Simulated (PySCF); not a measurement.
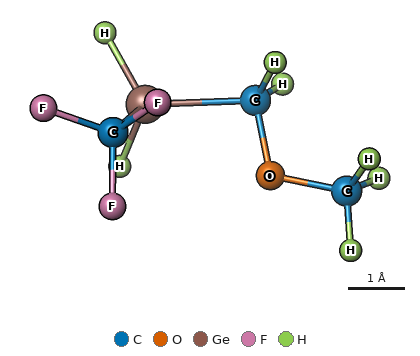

Figure 1. The input geometry (ball-and-stick view, seen at a tilt). Sticks mark near contacts.

Run report: C3H7F3GeO, excited-state calculation

System: C3H7F3GeO, SMILES CO[CH2][GeH2][C](F)(F)F.
Method: TDDFT PBE0/def2-SVPD, vertical, gas phase, core orbitals frozen in the response (PySCF 2.14.0).

The geometry comes from this level: GFN2-xTB.

### Input
```
{"job": {"kind": "uv", "xc": "PBE0", "basis": "def2-SVPD", "nstates": 6, "ntriplets": 2}, "charge": 0, "multiplicity": 1}
C      2.204015    -0.816678     0.655467
O      1.014093    -0.546890    -0.043493
C      0.698442     0.824271    -0.126206
Ge    -1.026122     0.708411    -1.089925
C     -2.228950    -0.309637     0.153352
F     -2.120916    -1.638783     0.024079
F     -1.977865    -0.023776     1.444965
F     -3.529951    -0.015129    -0.046420
H      2.341181    -1.895542     0.631216
H      3.058822    -0.324556     0.175950
H      2.134803    -0.479011     1.695983
H      0.588731     1.272332     0.870634
H      1.475719     1.382078    -0.662849
H     -1.737342     2.001107    -1.384696
H     -0.899074    -0.130208    -2.319969
```

The first line tells a small driver script what to run in PySCF; the rest is the geometry in Å.

Run as:
```bash
OMP_NUM_THREADS=1 python <driver script> task.json out
```

### Output
```
coarse grid: 61344 points
cycle   1  E = -2568.7385222424  dE =  3.484e-01  |g| = 9.570e-01  |ddm| = 4.750e+00
cycle   2  E = -2568.5552715878  dE =  1.833e-01  |g| = 1.426e+00  |ddm| = 1.868e+00
cycle   3  E = -2568.8939534169  dE = -3.387e-01  |g| = 9.221e-02  |ddm| = 1.125e+00
cycle   4  E = -2568.8949069026  dE = -9.535e-04  |g| = 4.503e-02  |ddm| = 1.185e-01
cycle   5  E = -2568.8951751989  dE = -2.683e-04  |g| = 1.216e-02  |ddm| = 4.602e-02
cycle   6  E = -2568.8952001845  dE = -2.499e-05  |g| = 3.461e-03  |ddm| = 1.276e-02
cycle   7  E = -2568.8952018462  dE = -1.662e-06  |g| = 4.086e-04  |ddm| = 3.339e-03
final grid: 130288 points
cycle   8  E = -2568.8951698736  dE = -5.780e-08  |g| = 4.438e-04  |ddm| = 5.703e-03
cycle   9  E = -2568.8951698557  dE =  1.795e-08  |g| = 5.692e-04  |ddm| = 1.133e-03
cycle  10  E = -2568.8951699069  dE = -5.120e-08  |g| = 5.918e-05  |ddm| = 5.714e-04
cycle  11  E = -2568.8951699076  dE = -6.830e-10  |g| = 1.334e-05  |ddm| = 7.336e-05
```

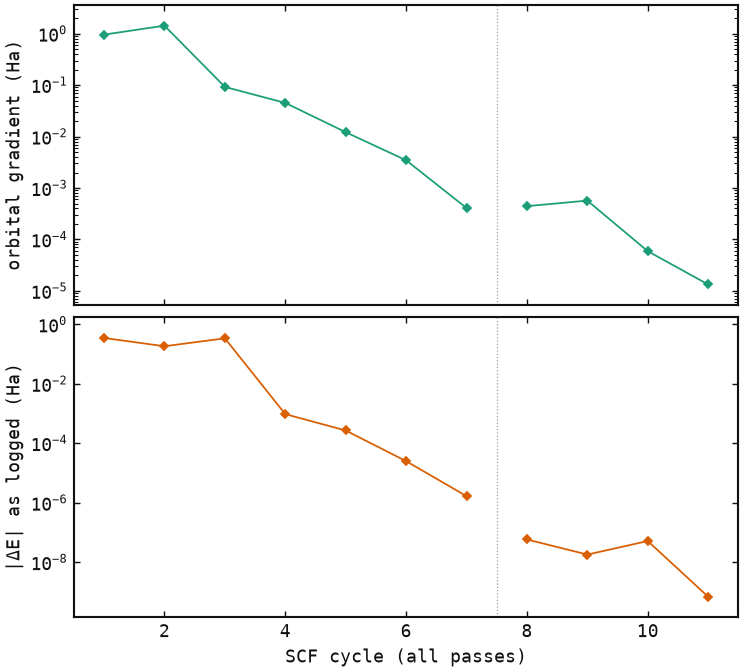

Figure 2. Convergence of the self-consistent field: orbital gradient and size of the energy change against the SCF cycle. The dotted line marks the change from a coarse to the final integration grid. The first 7 cycles use a coarse grid, the final grid takes over at cycle 8, and the field converges after 11 cycles in all.

```
converged SCF energy = -2568.8951699076

Static polarisability (au): isotropic 75.580, principal 66.860 72.753 87.127

Singlet excitations
state   eV       nm        f      main configurations
  1   6.9726    177.8   0.01828   H->L 0.89
  2   7.3997    167.6   0.00024   H->L+2 0.71, H->L 0.09
  3   7.6139    162.8   0.00187   H->L+1 0.89
  4   7.8508    157.9   0.06480   H-1->L 0.90
  5   7.9134    156.7   0.01473   H->L+4 0.47, H->L+3 0.26, H->L+2 0.14
  6   7.9673    155.6   0.01442   H->L+3 0.57, H->L+4 0.39

Triplet excitations (Tamm-Dancoff, eV): 6.8092 7.1045
```

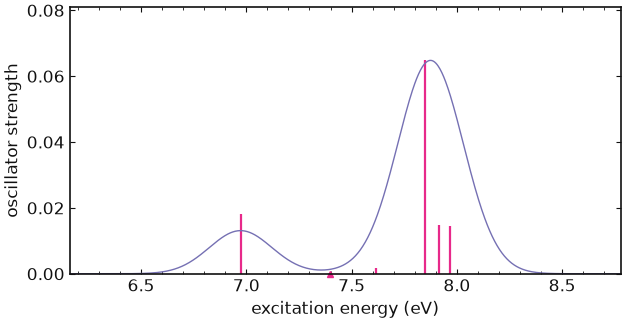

Figure 3. Computed excitations as sticks (degenerate states added up, dark ones marked on the axis), with a Gaussian envelope of 0.35 eV full width at half maximum, scaled to the tallest. Of the 6 states the lowest lies at 6.97 eV (f = 0.018); the strongest line is at 7.85 eV, or 158 nm (f = 0.065).

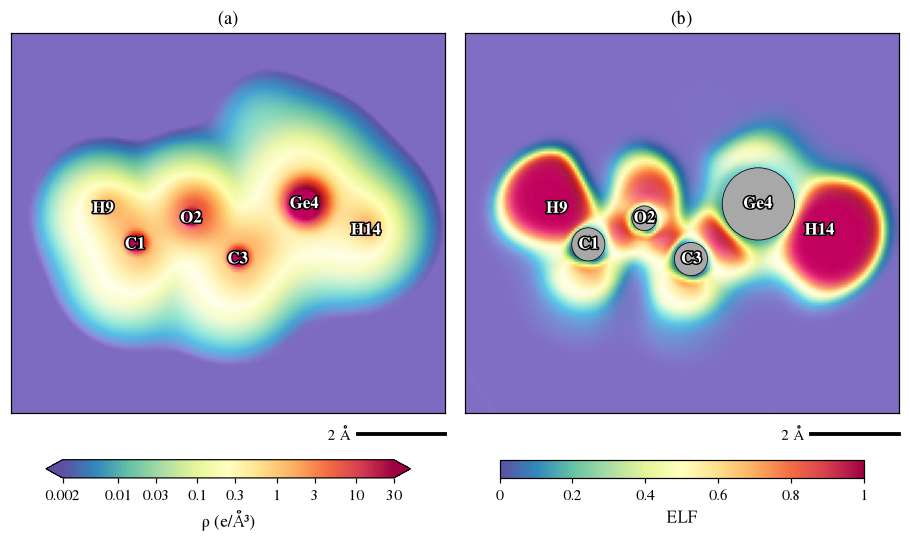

Figure 4. (a) total electron density; (b) ELF on the plane of atoms C3, Ge4 and H14. Grey discs, where drawn, cover atomic cores. Atoms in the plane: C, O, Ge and H. C–Ge (1.98 Å): ρ is about 0.87 e/Å³ halfway; the ELF peaks at about 0.95 in the valence shell of C, 0.7 Å from its nucleus, and is about 0.75 at the midpoint. Ge–H (1.50 Å): ρ at the midpoint is about 1.1 e/Å³, with its minimum of 0.95 e/Å³ about 0.9 Å from Ge; the ELF climbs to about 1 towards the hydrogen.

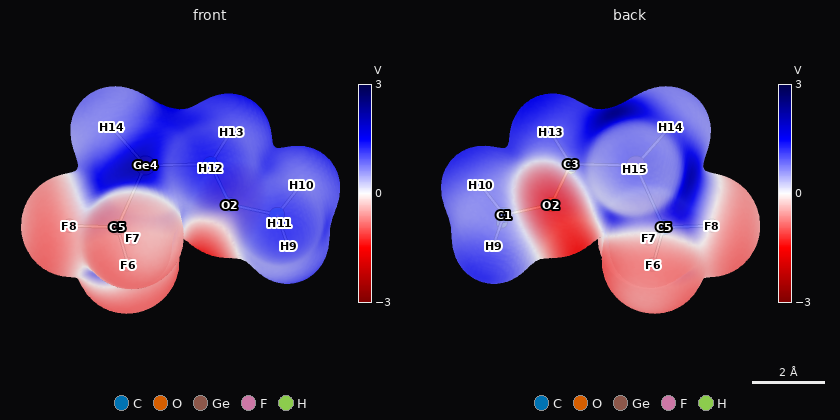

Figure 5. The molecular electrostatic potential painted on the density surface at 0.004 e/bohr³, seen at a tilt and from behind; red is negative and blue positive.

### Results in brief

```tsv
quantity	value
outcome	converged
total energy	−2568.895170 hartree
HOMO	−7.98 eV
LUMO	0.20 eV
dipole moment	3.58 D
mean polarisability	75.58 a.u.
lowest singlet excitation	6.97 eV
hardware	1 CPU thread, shared host
wall time	1.7 min
peak memory	1 GiB
```

### Remarks

Spin–orbit coupling is left out, which matters for the heavy atoms.

Hardware used: one thread of Arm Neoverse N1. The machine was shared with other jobs.
